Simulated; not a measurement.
**Run report: Rh, single-point calculation**

The run: single-point calculation of Rh (P6₃/mmc, 4 atoms in the cell). Method and program: DFT, PBE, plane waves, PAW.

The structure was built on a prototype by a generator; it need not be a known phase.

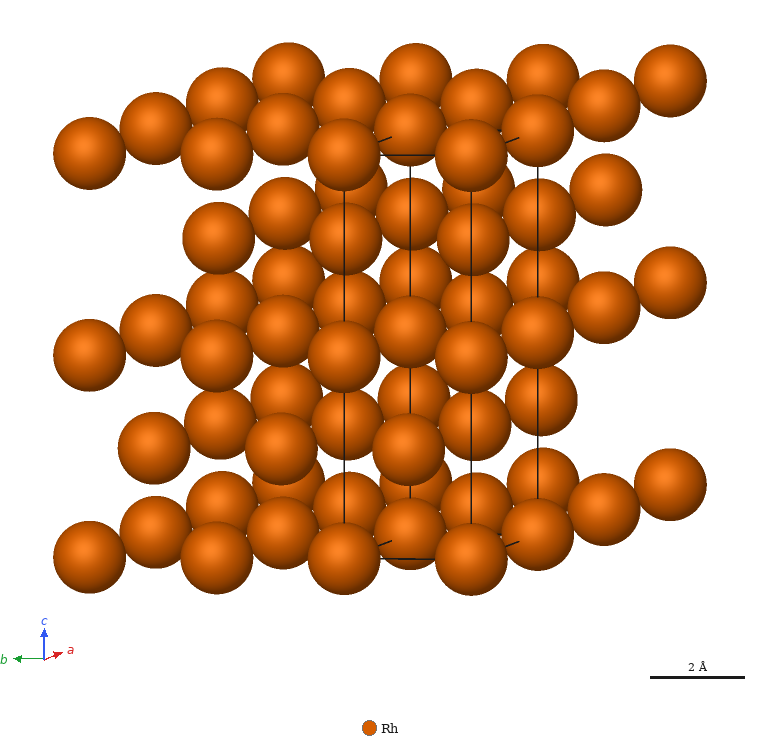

**Figure 1.** The structure as given in the input (spheres-only view of the cell of the calculation, repeated 3 × 3 × 1, seen at an oblique angle).

## Outcome

- outcome: refused by the program
- space group (tolerance 0.01 Å): P6₃/mmc (194)
- hardware: 1 thread of Arm Neoverse V1, 24 GiB of memory available, shared host

## What went wrong

Settings chosen away from the usual ones: scf.n_extra_bands set to 2; scf.mixing.algorithm set to msr1; scf.mixing.beta set to 0.05; crystal.symmetry set to {"detect": false}. The program refused the input: “memory limit exceeded: the `cold-start seed` phase needs 3.25 GiB against the run's memory maximum of 2.50 GiB; largest carriers: wavefunctions 2.66 GiB, plane-wave basis 0.30 GiB, unmodelled-tail allowance 0.28 GiB, ion tables 0.02 GiB, trial-orbital tables 0.00 GiB …”

## The input
```yaml
crystal:
  lattice:
    - [2.7116653656, 0.0, 0.0]
    - [-1.3558326828, 2.3483710932, 0.0]
    - [0.0, 0.0, 8.8369678071]
  atoms:
    - { symbol: Rh, position: [0.0, 0.0, 0.0] }
    - { symbol: Rh, position: [0.3333333333, 0.6666666667, 0.25] }
    - { symbol: Rh, position: [0.0, 0.0, 0.5] }
    - { symbol: Rh, position: [0.6666666667, 0.3333333333, 0.75] }
  symmetry: { detect: false }
basis:
  ecutwfc: 420
kpoints:
  mp_grid: { grid: [30, 30, 10] }
hamiltonian:
  xc: pbe
scf:
  occupations: { method: gaussian, width: 0.1 }
  n_extra_bands: 2
  mixing: { algorithm: msr1, beta: 0.05 }
output:
  forces: true
  eigenvalues: true
  stress: true
```

Run as:
```bash
dft run input.yaml --threads 1 --pin off --max-ram 2560MiB --backend cpu --events-out ev --progress --plain --runs-dir out
```

## The program's output
```
scf.n_extra_bands = 2 over 34 filled bands (N_el = 68.0): the run solves 36 bands
Engine: dft, aarch64-unknown-linux-gnu
Pseudopotentials: kind: paw
Pseudopotential: Rh, paw, valence charge 17, recommended cutoff 420 eV (normal), Rh.paw
Functional definition: PBE
  parameter kappa = 0.804
  parameter beta = 0.06672455060314922
  exchange = pbe_x(kappa = kappa, mu = beta*pi^2/3)
  correlation = pbe_c(beta = beta)
name one with --spill-dir DIR, on a local disk that has 1.26 GiB free on top of a fifth of its size, which is kept free (a 1 TiB disk: 206.06 GiB free)
with nothing else changed it takes a maximum of at least 3.26 GiB, with nothing to spare, and 3.58 GiB leaves up to a tenth: --max-ram 3.58GiB where that set the maximum, else more of the term that did, and with no share typed, where 3.58 GiB is over 0.88 of the host's memory or its container's limit, a share of 0.88 or more that holds the maximum too (--max-ram-frac F), where one does; The budget is ten elevenths of this run's memory maximum, which was set by `override`, `--max-ram`. Only more of that lifts it, as far as the next of its terms, where there is one: `probe`, the memory found free on the host or within its container's limit (plus what this process already holds); `hard-limit-fraction`, `--max-ram-frac`'s share of the host's memory or its container's limit, at most the whole. Or run on fewer --threads (every phase holds memory for each worker), or reduce the deck (k-points, bands, cutoff, basis.xc_grid; a resume cannot: its deck is fixed); --dry-run prints the memory plan (there is none under scf.eigensolver.kind: dense, nor of a phonons: deck that is refused for the q-mesh of its integrals; under relax.cell it leaves out what runs after the relaxation; the manual's page Python interface lists what else it leaves out, under The engine at run.memory_plan())
```

Time and hardware: the run behind this (4 atoms in its input) lasted 47 s of wall time on one thread of Arm Neoverse V1. The machine was shared with other jobs. The program was a development build.
